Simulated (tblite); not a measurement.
## Run report: C7H14N2Si, geometry relaxation (part 1 of 4)

C7H14N2Si, computed with GFN2-xTB geometry optimisation, gas phase (tblite 0.8.0).

It belongs to a series of runs on one base structure; here: NH inserted into a C-C bond.

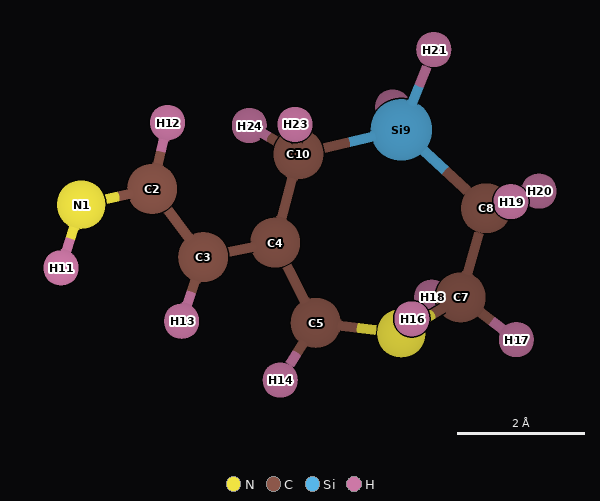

Fig. 1: The starting structure (ball-and-stick view, seen at a tilt; atoms are numbered from 1 in the order of the input). Bond lengths as drawn: C–C 1.34 to 1.50 Å, C–H 1.08 to 1.13 Å, C–N 1.32 to 1.44 Å, C–Si 1.81 to 1.84 Å, H–N 1.01 to 1.06 Å and H–Si 1.49 to 1.50 Å.

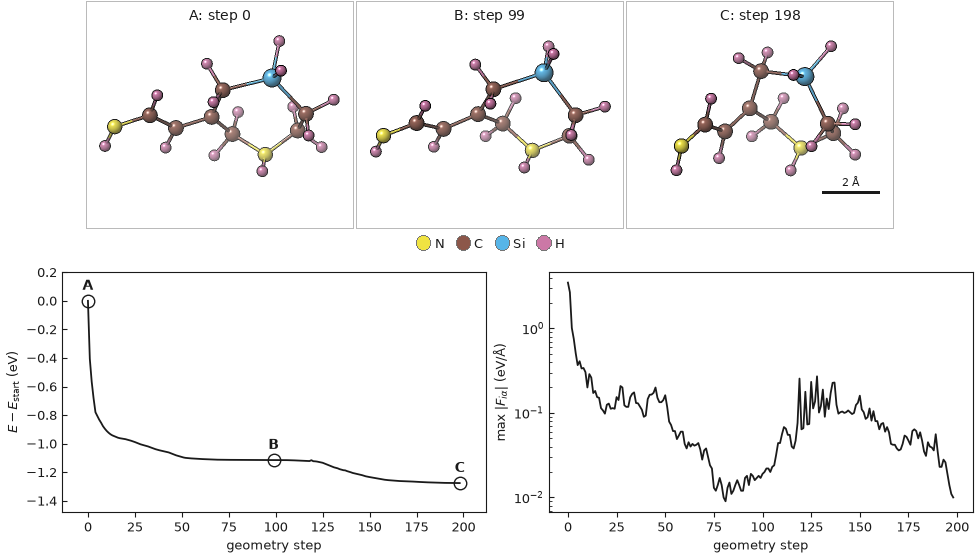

Fig. 2: Frames of the relaxation (ball-and-stick view, seen at a tilt) above the curves, on which the letters mark them (steps are counted from 0).

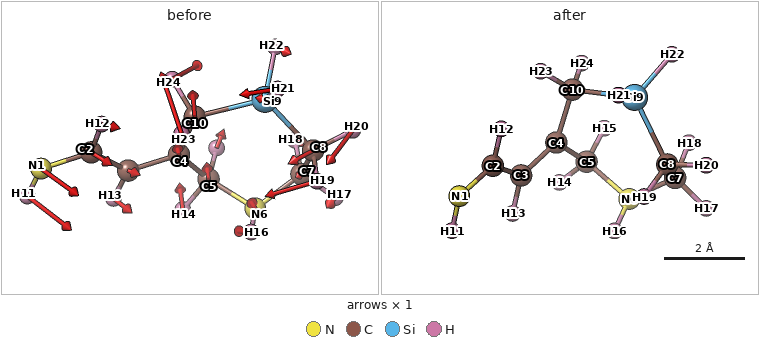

Fig. 3: Before (left) and after (right) the relaxation, at one scale (ball-and-stick view, seen at a tilt). The red arrows give the displacements, at true length. The largest move after the best rigid fit is that of H23, 2.07 Å. Largest moves by element: H 2.07 Å, N 1.53 Å, C 1.07 Å, Si 0.30 Å. Among the contacts that change: Si9–C10 1.815 → 1.923 Å, C8–Si9 1.841 → 1.903 Å, N1–C2 1.320 → 1.266 Å, C7–C8 1.498 → 1.543 Å. Among the angles that change: C5–C4–C10 132.1° → 115.7°, C3–C4–C10 115.9° → 125.0°, C4–C10–Si9 118.3° → 109.5°. After 198 geometry steps the energy has fallen by 1.276 eV. The largest force component goes from 3.5 to 0.01 eV/Å. (Atoms are counted from 1 in the order of the input.)

The input and output of the run follow.

Input file:
```
{"job": {"kind": "relax", "xc": "GFN2-xTB", "basis": "xTB"}, "charge": 0, "multiplicity": 1}
N      4.327300     0.363500    -0.696500
C      3.059700     0.609200    -0.424300
C      2.089500    -0.468600    -0.291500
C      0.802100    -0.241800    -0.019200
C      0.015700    -1.507900     0.059900
N     -1.103400    -1.538500    -0.846800
C     -2.287600    -1.019000    -0.210400
C     -2.522400     0.435500    -0.482600
Si    -1.327300     1.554400     0.360200
C      0.432400     1.148500     0.182600
H      4.653400    -0.630100    -0.847800
H      2.817700     1.652000    -0.277700
H      2.437300    -1.477500    -0.441900
H      0.654500    -2.398100    -0.234300
H     -0.255500    -1.686600     1.111000
H     -0.931300    -1.202500    -1.782100
H     -3.139300    -1.631200    -0.549800
H     -2.199100    -1.152000     0.904200
H     -2.544100     0.671100    -1.568400
H     -3.533300     0.681600    -0.080600
H     -1.571700     2.907500    -0.242300
H     -1.671000     1.751900     1.799800
H      0.833900     1.717800    -0.697000
H      0.950800     1.480400     1.116400
```

The first line tells a small driver script what to run in tblite; the rest is the geometry in Å.

Run as:
```bash
OMP_NUM_THREADS=1 python <driver script> task.json out
```

The program's output:
```
step      E/eV     max force
  0    -805.29844    4.209
  1    -805.70517    2.805
  2    -805.86466    1.069
  3    -805.98070    0.784
  4    -806.07827    0.561
  5    -806.10372    0.397
  6    -806.13031    0.429
  7    -806.15168    0.345
  8    -806.17564    0.427
  9    -806.19362    0.379
 10    -806.20913    0.231
 11    -806.22184    0.323
 12    -806.23245    0.306
 13    -806.24025    0.210
 14    -806.24583    0.203
 15    -806.25134    0.180
 16    -806.25661    0.202
 17    -806.26005    0.118
 18    -806.26214    0.108
 19    -806.26408    0.108
 20    -806.26676    0.173
 21    -806.27021    0.187
 22    -806.27398    0.136
 23    -806.27780    0.143
 24    -806.28202    0.124
 25    -806.28694    0.185
 26    -806.29237    0.178
 27    -806.29779    0.215
 28    -806.30262    0.201
 29    -806.30666    0.130
 30    -806.31020    0.136
 31    -806.31365    0.137
 32    -806.31753    0.163
 33    -806.32220    0.184
 34    -806.32738    0.218
 35    -806.33240    0.167
 36    -806.33691    0.147
 37    -806.34086    0.140
 38    -806.34429    0.119
 39    -806.34730    0.104
 40    -806.35009    0.117
 41    -806.35297    0.158
 42    -806.35567    0.168
 43    -806.35952    0.173
 44    -806.36473    0.178
 45    -806.37018    0.205
 46    -806.37519    0.166
 47    -806.38003    0.169
 48    -806.38398    0.155
 49    -806.38771    0.168
 50    -806.39156    0.178
 51    -806.39523    0.121
 52    -806.39768    0.090
 53    -806.39915    0.074
 54    -806.40030    0.073
 55    -806.40134    0.069
 56    -806.40223    0.069
 57    -806.40304    0.066
 58    -806.40394    0.063
 59    -806.40472    0.061
 60    -806.40548    0.049
 61    -806.40614    0.047
 62    -806.40675    0.056
 63    -806.40731    0.047
 64    -806.40784    0.054
 65    -806.40837    0.050
 66    -806.40895    0.053
 67    -806.40955    0.050
 68    -806.41004    0.038
 69    -806.41038    0.036
 70    -806.41064    0.037
 71    -806.41089    0.040
 72    -806.41112    0.033
 73    -806.41129    0.027
 74    -806.41140    0.026
 75    -806.41148    0.016
 76    -806.41154    0.013
 77    -806.41158    0.014
 78    -806.41162    0.018
 79    -806.41165    0.017
 80    -806.41169    0.011
 81    -806.41172    0.012
 82    -806.41175    0.013
 83    -806.41179    0.015
 84    -806.41182    0.012
 85    -806.41186    0.014
 86    -806.41189    0.015
 87    -806.41193    0.017
 88    -806.41198    0.016
 89    -806.41202    0.014
 90    -806.41206    0.013
 91    -806.41210    0.018
 92    -806.41215    0.018
 93    -806.41221    0.014
 94    -806.41227    0.019
 95    -806.41232    0.019
 96    -806.41238    0.018
 97    -806.41243    0.021
 98    -806.41248    0.021
 99    -806.41253    0.018
100    -806.41260    0.020
101    -806.41271    0.024
102    -806.41286    0.026
103    -806.41301    0.024
104    -806.41316    0.027
105    -806.41331    0.026
106    -806.41350    0.029
107    -806.41376    0.035
108    -806.41413    0.062
109    -806.41457    0.053
110    -806.41515    0.061
111    -806.41582    0.070
112    -806.41625    0.067
113    -806.41681    0.057
114    -806.41728    0.062
115    -806.41797    0.048
116    -806.41856    0.051
117    -806.41932    0.068
118    -806.41998    0.087
119    -806.41390    0.293
120    -806.42102    0.078
121    -806.42181    0.080
122    -806.42350    0.223
123    -806.42623    0.082
124    -806.42845    0.087
125    -806.43193    0.294
126    -806.43717    0.113
127    -806.44169    0.138
128    -806.44711    0.307
129    -806.45357    0.112
130    -806.45834    0.136
131    -806.46376    0.231
132    -806.46729    0.117
133    -806.47078    0.158
134    -806.47648    0.135
135    -806.47977    0.217
136    -806.48382    0.283
137    -806.48512    0.239
138    -806.49039    0.128
139    -806.49421    0.110
140    -806.49843    0.121
141    -806.50322    0.111
142    -806.50622    0.107
143    -806.50955    0.120
144    -806.51251    0.138
145    -806.51535    0.116
146    -806.51868    0.118
147    -806.52297    0.146
148    -806.52684    0.156
149    -806.52970    0.159
150    -806.53206    0.173
151    -806.53448    0.115
152    -806.53763    0.121
153    -806.53970    0.112
154    -806.54190    0.107
155    -806.54395    0.120
156    -806.54621    0.089
157    -806.54849    0.113
158    -806.55063    0.088
159    -806.55238    0.098
160    -806.55366    0.073
161    -806.55480    0.076
162    -806.55593    0.082
163    -806.55697    0.071
164    -806.55800    0.074
165    -806.55902    0.065
166    -806.55981    0.054
167    -806.56045    0.044
168    -806.56102    0.047
169    -806.56154    0.046
170    -806.56199    0.043
171    -806.56241    0.041
172    -806.56291    0.050
173    -806.56352    0.056
174    -806.56409    0.061
175    -806.56487    0.050
176    -806.56574    0.048
177    -806.56650    0.079
178    -806.56730    0.067
179    -806.56798    0.065
180    -806.56856    0.060
181    -806.56900    0.081
182    -806.56949    0.051
183    -806.56993    0.037
184    -806.57027    0.036
185    -806.57069    0.045
186    -806.57118    0.046
187    -806.57167    0.048
188    -806.57211    0.039
189    -806.57224    0.066
190    -806.57274    0.040
191    -806.57298    0.031
192    -806.57331    0.029
193    -806.57348    0.032
194    -806.57369    0.028
195    -806.57384    0.019
196    -806.57392    0.014
197    -806.57398    0.012
198    -806.57401    0.010
```

Trajectory as extended XYZ (Å, eV, eV/Å), 34 of the 199 frames kept, from step=0 to step=198:
```
24
Properties=species:S:1:pos:R:3:forces:R:3 step=0 energy=-805.29844
N     4.3273    0.3635   -0.6965   -1.8500   0.3920   0.3330
C     3.0597    0.6092   -0.4243    3.4850  -2.2520  -0.7040
C     2.0895   -0.4686   -0.2915    0.9150   1.0150  -0.3280
C     0.8021   -0.2418   -0.0192    1.6170  -1.6890  -0.1710
C     0.0157   -1.5079    0.0599    0.4190  -0.7130  -0.5210
N    -1.1034   -1.5385   -0.8468   -0.5660  -0.7320   1.3780
C    -2.2876   -1.0190   -0.2104   -0.4330  -0.6580   0.1700
C    -2.5224    0.4355   -0.4826   -1.6980   0.4400  -0.5630
Si   -1.3273    1.5544    0.3602   -1.6720   2.3160   1.0200
C     0.4324    1.1485    0.1826    0.9720   0.9450   0.0090
H     4.6534   -0.6301   -0.8478   -1.0060   1.1250   0.3200
H     2.8177    1.6520   -0.2777    0.1150  -0.2030  -0.0490
H     2.4373   -1.4775   -0.4419    0.3120   0.0480  -0.0680
H     0.6545   -2.3981   -0.2343   -0.2720   0.9220   0.3290
H    -0.2555   -1.6866    1.1110   -0.4360  -0.0220  -0.3560
H    -0.9313   -1.2025   -1.7821    0.1170   0.2470   0.1710
H    -3.1393   -1.6312   -0.5498   -0.0320   0.1280   0.0220
H    -2.1991   -1.1520    0.9042   -0.1500  -0.1050  -1.0070
H    -2.5441    0.6711   -1.5684   -0.1090  -0.3930   0.4980
H    -3.5333    0.6816   -0.0806    0.4830  -0.0160  -0.4350
H    -1.5717    2.9075   -0.2423    0.1510  -0.3460   0.1320
H    -1.6710    1.7519    1.7998    0.0730  -0.2860  -0.2780
H     0.8339    1.7178   -0.6970   -0.2420  -0.2180   0.8810
H     0.9508    1.4804    1.1164   -0.1960   0.0560  -0.7820
24
Properties=species:S:1:pos:R:3:forces:R:3 step=6 energy=-806.13031
N     4.4041    0.4046   -0.7120    0.0710  -0.2270  -0.0090
C     3.1833    0.5660   -0.4410   -0.2760   0.0870   0.0300
C     2.1813   -0.4731   -0.3231    0.1940   0.0420  -0.0050
C     0.8893   -0.2731   -0.0273    0.1110  -0.1260  -0.0810
C     0.0366   -1.5126    0.0527   -0.0180  -0.1250   0.0730
N    -1.1358   -1.5904   -0.7886    0.0230   0.1940   0.0570
C    -2.3326   -1.0263   -0.2163   -0.0790  -0.0410   0.1380
C    -2.5838    0.4601   -0.4816   -0.1740  -0.1040  -0.0260
Si   -1.4006    1.6450    0.3960   -0.0550   0.0730   0.0280
C     0.4132    1.1333    0.1901    0.1350   0.0410  -0.0160
H     4.6012   -0.5882   -0.8322    0.4090  -0.0860  -0.0960
H     2.8537    1.5864   -0.2894    0.1150   0.0860   0.0010
H     2.5181   -1.4945   -0.4659    0.1830   0.0860  -0.0710
H     0.6701   -2.3683   -0.2212   -0.0330   0.0460   0.0490
H    -0.3000   -1.6854    1.0800    0.0820   0.0960   0.0880
H    -0.9389   -1.2011   -1.7017   -0.0480   0.0000  -0.1340
H    -3.1800   -1.6297   -0.5668   -0.0240   0.1140  -0.1030
H    -2.2423   -1.1760    0.8596   -0.2800  -0.0770   0.1550
H    -2.5725    0.6338   -1.5596   -0.0680  -0.0030  -0.0010
H    -3.5871    0.6947   -0.1234   -0.0880  -0.0080  -0.1510
H    -1.5694    2.9597   -0.2559    0.0430  -0.0870   0.1480
H    -1.6885    1.7264    1.8381   -0.0560  -0.0460  -0.0880
H     0.8181    1.7227   -0.6357   -0.1090   0.0560  -0.0880
H     0.9509    1.5058    1.0663   -0.0570   0.0100   0.1010
24
Properties=species:S:1:pos:R:3:forces:R:3 step=12 energy=-806.23245
N     4.4510    0.3809   -0.7179    0.1570   0.0670  -0.0160
C     3.2277    0.5577   -0.4524    0.1570  -0.0270  -0.0530
C     2.2258   -0.4736   -0.3377   -0.0700   0.0540   0.0220
C     0.9310   -0.2816   -0.0349   -0.1270   0.0920  -0.0620
C     0.0439   -1.5016    0.0700    0.0130   0.0840   0.0360
N    -1.1487   -1.5473   -0.7480    0.0080  -0.0420   0.0880
C    -2.3752   -1.0213   -0.1930   -0.0150  -0.0470  -0.0520
C    -2.6345    0.4612   -0.4749   -0.0660  -0.0120  -0.0660
Si   -1.4225    1.6295    0.3970    0.1540  -0.2620  -0.0360
C     0.4163    1.1227    0.1850    0.0130   0.0430  -0.0140
H     4.7149   -0.5968   -0.8565   -0.0300   0.0300   0.0060
H     2.9243    1.5851   -0.2983    0.0400   0.0900   0.0050
H     2.6158   -1.4711   -0.5004   -0.1330  -0.1140   0.0070
H     0.6610   -2.3710   -0.1996   -0.1040   0.0110   0.0130
H    -0.2758   -1.6434    1.1073    0.0420   0.0830   0.0610
H    -0.9730   -1.2028   -1.6851   -0.0470   0.0300   0.0580
H    -3.2029   -1.6045   -0.6151    0.0080  -0.0580  -0.0730
H    -2.3666   -1.2125    0.8848   -0.0130   0.0430  -0.0560
H    -2.6019    0.6092   -1.5570    0.0580   0.0090  -0.0230
H    -3.6586    0.6979   -0.1825    0.0210   0.0320   0.0840
H    -1.5543    2.9583   -0.2056   -0.0030   0.0720   0.0010
H    -1.7225    1.6978    1.8272   -0.0560  -0.0560   0.1060
H     0.7814    1.7387   -0.6459    0.0340  -0.0890   0.0650
H     0.9315    1.5084    1.0747   -0.0420  -0.0310  -0.0980
24
Properties=species:S:1:pos:R:3:forces:R:3 step=18 energy=-806.26214
N     4.4905    0.3833   -0.7215   -0.0380  -0.0080   0.0040
C     3.2647    0.5598   -0.4643   -0.0210  -0.0460   0.0040
C     2.2400   -0.4620   -0.3488   -0.0540  -0.0250  -0.0380
C     0.9417   -0.2703   -0.0541   -0.0320   0.0400   0.0590
C     0.0418   -1.4776    0.0877    0.0080   0.0170  -0.0120
N    -1.1581   -1.5404   -0.7204    0.0060  -0.0150  -0.0130
C    -2.4027   -1.0299   -0.1994    0.0030   0.0170  -0.0130
C    -2.6541    0.4531   -0.4860    0.0490   0.0290   0.0170
Si   -1.4213    1.5908    0.3998    0.0130   0.0130   0.0120
C     0.4196    1.1213    0.1734   -0.0060   0.0600  -0.0060
H     4.7554   -0.5925   -0.8651   -0.0200  -0.0030   0.0030
H     2.9728    1.5942   -0.3047   -0.0020  -0.0360  -0.0110
H     2.5903   -1.4768   -0.5048    0.0360  -0.0110  -0.0140
H     0.6291   -2.3651   -0.1812    0.0500  -0.0150   0.0650
H    -0.2514   -1.5907    1.1382   -0.0260   0.0890  -0.0290
H    -0.9946   -1.1975   -1.6593    0.0500  -0.0080  -0.0040
H    -3.2065   -1.6213   -0.6570    0.0000  -0.0250   0.0150
H    -2.4207   -1.2131    0.8781   -0.0450  -0.0270  -0.0160
H    -2.6010    0.6057   -1.5674   -0.0490   0.0030   0.0250
H    -3.6700    0.7096   -0.1794    0.0410  -0.0020  -0.0350
H    -1.5453    2.9408   -0.1694   -0.0170  -0.0050   0.0100
H    -1.7449    1.6567    1.8320    0.0140  -0.1070   0.0020
H     0.7894    1.7355   -0.6512    0.0100   0.0560  -0.0130
H     0.9236    1.5062    1.0657    0.0300   0.0110  -0.0130
```

Cost: the GFN2-xTB geometry optimisation behind this (24 atoms in its input) took 3.6 s of wall time on one thread of Arm Neoverse N1, with a peak memory of 0.18 GiB. The host was shared with other jobs.
